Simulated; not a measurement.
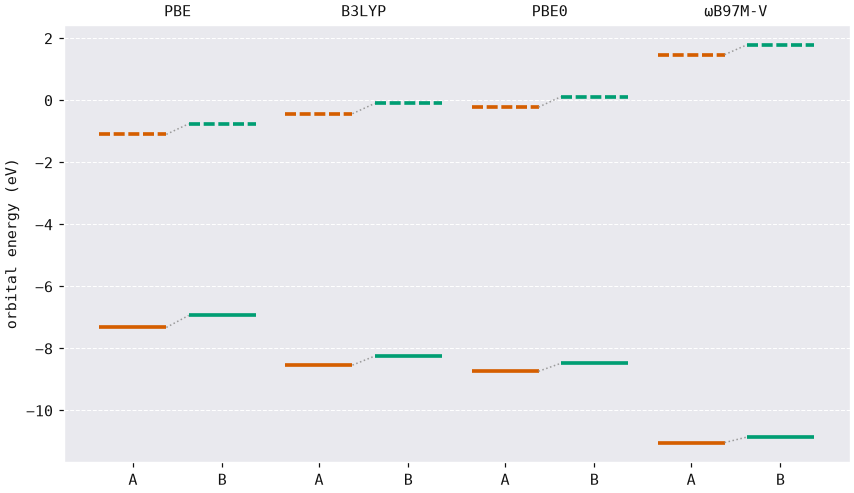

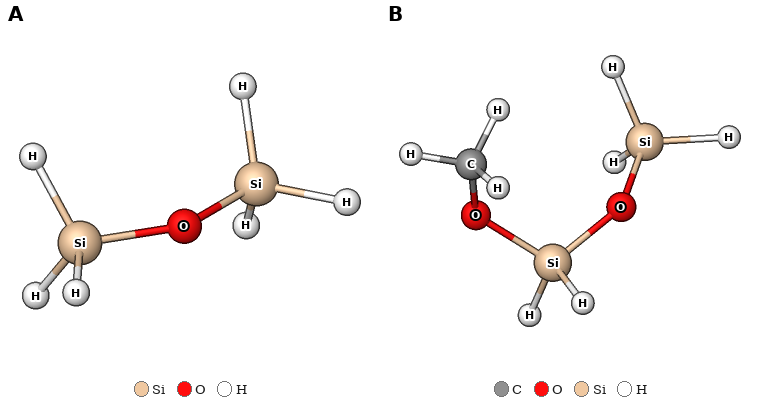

One change: A, Si₂H₆O (SMILES [SiH3]O[SiH3]), becomes B, CH₈O₂Si₂ (SMILES CO[SiH2]O[SiH3]). H on Si is replaced by CH₃O (bound through O). HOMO (solid) and LUMO (dashed) computed in def2-TZVPP at PBE0-D4/def2-TZVP geometries, both minima by their frequencies, gas phase. Empty levels above zero depend strongly on the basis.

> What does the change do to HOMO and LUMO?

PBE: the HOMO rises by 0.39 eV, the LUMO rises by 0.34 eV, and the separation goes from 6.22 to 6.18 eV. B3LYP: the HOMO rises by 0.29 eV, the LUMO rises by 0.33 eV, and the separation goes from 8.11 to 8.15 eV. PBE0: the HOMO rises by 0.26 eV, the LUMO rises by 0.34 eV, and the separation goes from 8.52 to 8.59 eV. ωB97M-V: the HOMO rises by 0.18 eV, the LUMO rises by 0.32 eV, and the separation goes from 12.51 to 12.65 eV.

> Do the functionals agree on the effect?

They agree on the direction for both levels; the HOMO shift lies between 0.18 and 0.39 eV and the LUMO shift between 0.32 and 0.34 eV, while the separations themselves differ by up to 6.5 eV between functionals.

Caveats: one conformer of each flexible molecule.
